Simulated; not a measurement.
# Distances in amorphous 50ZnO–25In₂O₃–25Ga₂O₃ (mol %)

Amorphous 50ZnO–25In₂O₃–25Ga₂O₃ (mol %) at 5.72 g/cm³. 84 atoms were held at 2600 K for 0.7 ps with the machine-learned potential MACE-MP-0b2 and cooled to 300 K within 2.7 ps, a quench that leaves the atoms little time to order. After that the atoms were relaxed with PBE in the fixed cell. The density was set from the start. g(r) compares the number of pairs at each distance with that of a uniform spread of atoms, here smoothed by 0.07 Å. Other pairs aren't drawn.

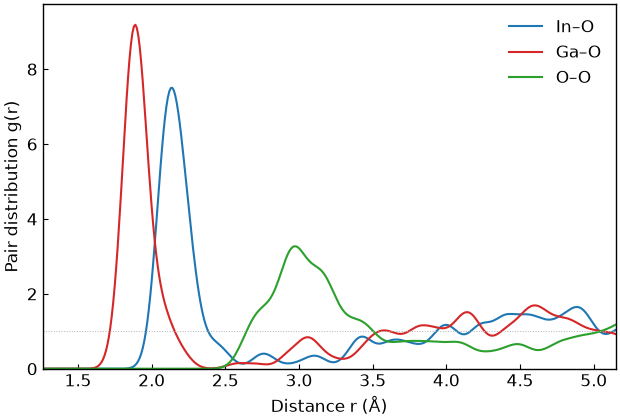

The In–O bonds average 2.18 Å, with a spread of 0.10 Å. Any cutoff between 2.52 and 2.73 Å counts the same neighbours: 5.17 for each In atom on average. The Ga–O bonds average 1.93 Å, with a spread of 0.09 Å. Any cutoff between 2.21 and 2.57 Å counts the same neighbours: 4.42 for each Ga atom on average. Beyond 5.2 Å, half the width of the box, the cell's own copies would show.

Unless a measurement is named, the values are calculated.

Run time: 5.9 min on 4 threads of Arm Neoverse V1, shared host (relaxation of atoms, PBE, ZnInGaO4, 84 atoms, k-mesh 1×1×1, cutoff 420 eV).
